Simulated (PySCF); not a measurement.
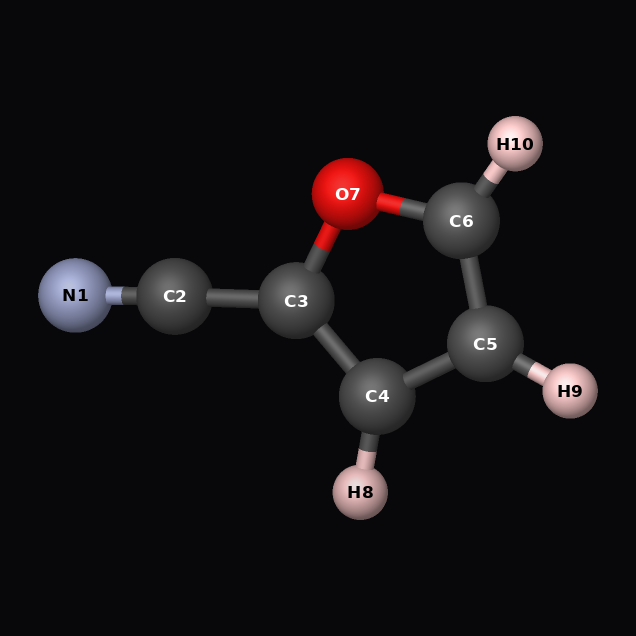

Numbered structure. The geometry was computed by an optimisation with PBE0-D3(BJ)/def2-SVP. No frequency run is at hand to confirm it as a minimum.

What are the angles N1–C2–C3, C2–C3–C4, C2–C3–O7, C4–C3–O7, C3–C4–C5, C3–C4–H8, C5–C4–H8, C4–C5–C6, C4–C5–H9, C6–C5–H9, C5–C6–O7, C5–C6–H10, O7–C6–H10, C3–O7–C6?

```tsv
angle	degrees
N1–C2–C3	178.6
C2–C3–C4	131.7
C2–C3–O7	118.1
C4–C3–O7	110.2
C3–C4–C5	105.8
C3–C4–H8	126.0
C5–C4–H8	128.2
C4–C5–C6	105.9
C4–C5–H9	127.4
C6–C5–H9	126.7
C5–C6–O7	110.9
C5–C6–H10	133.1
O7–C6–H10	116.1
C3–O7–C6	107.2
```

Time and hardware: the PBE0-D3(BJ)/def2-SVP geometry optimisation behind this (10 atoms in its input) took 28 s of wall time on one thread (processor not recorded).
